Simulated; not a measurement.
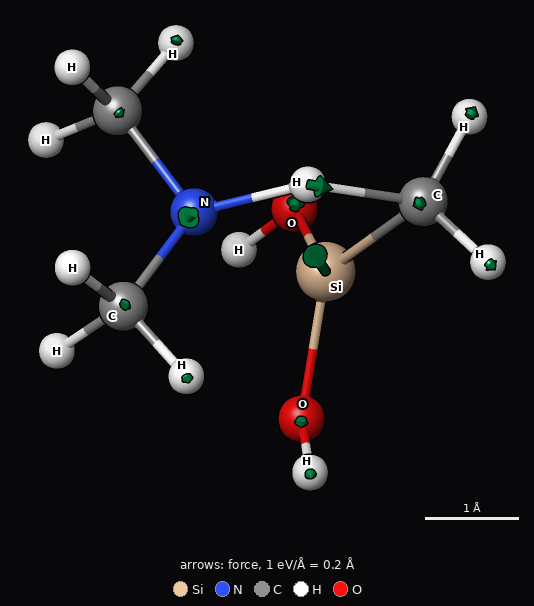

Starting geometry of C3H11NO2Si with the computed forces as green arrows. A ball-and-stick model, seen from a free direction.

The reaction that was planned forms N2–H6 and breaks Si1–N2, C5–H6 (atoms numbered from 1 in input order).

Level of theory: RKS PBE0-D4/def2-SVP. Set-up: held fixed: the distance between atoms 2 (N) and 6 (H), the distance between atoms 1 (Si) and 2 (N), the distance between atoms 5 (C) and 6 (H), counting from 1; force threshold 0.04 eV/Å; at most 150 steps.

Question: What follows when this structure is relaxed?

Answer: It isn't relaxed: the largest force vector, on the Si atom, is 3.72 eV/Å. The final displacements have little in common with the starting forces (cosine between the two patterns 0.27). An H atom moves most after the best rigid fit: 0.12 Å. Largest moves by element: H 0.12 Å, O 0.10 Å, C 0.06 Å, N 0.05 Å, Si 0.05 Å. Among the contacts that change: C–Si 1.847 → 1.796 Å, O–Si 1.613 → 1.644 Å, O–Si 1.633 → 1.655 Å, C–H 1.082 → 1.100 Å. Bond angles that change, for instance: Si–C–H 80.7° → 75.2°, C–Si–O 124.8° → 120.9°, Si–O–H 118.8° → 116.5°. After 5 geometry steps the energy has fallen by 20.1 kJ/mol. The largest force component left free by the constraints goes from 1.5 to 0.024 eV/Å. The run took of the order of 70 core-seconds on a shared host.

Hardware used: 2 threads of AMD EPYC 7R13. The machine was shared, and the program was a development build.
